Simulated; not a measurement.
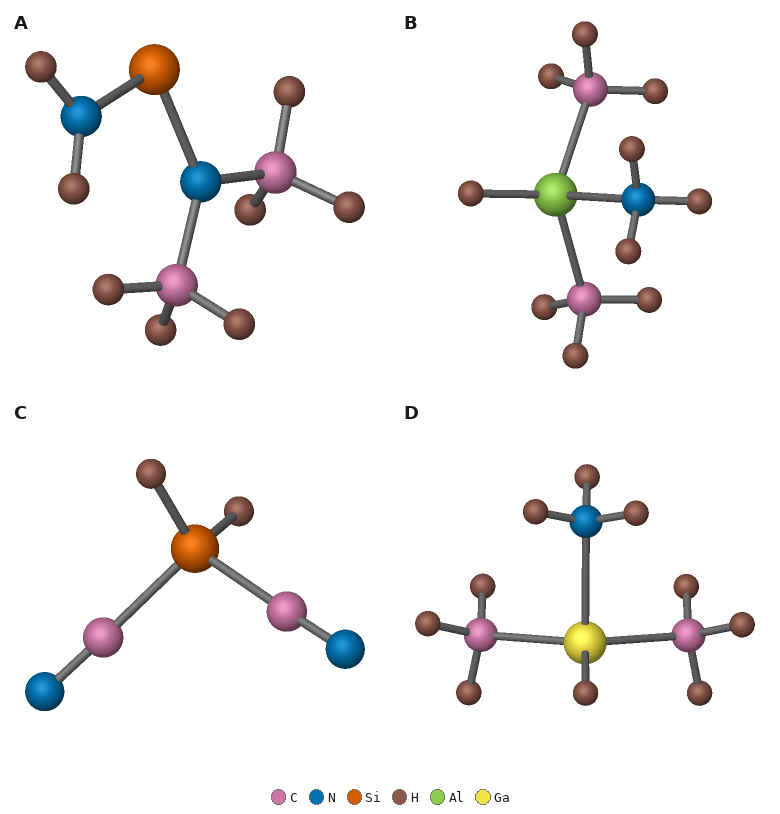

(Drawn from a calculation with the program.)

**Match each picture to its SMILES.**
(1) [CH3][GaH-]([CH3])[NH3+]
(2) [CH3][AlH-]([CH3])[NH3+]
(3) CN(C)[Si]N
(4) N#C[SiH2]C#N

A is (3), B is (2), C is (4), D is (1).

Run times: 4 timed runs behind this (inputs of 7 to 14 atoms) needed 7 to 27 s of wall time each, on 4 threads of Arm Neoverse V1 or Arm Neoverse V2. The hosts were shared with other jobs. The program was a development build.
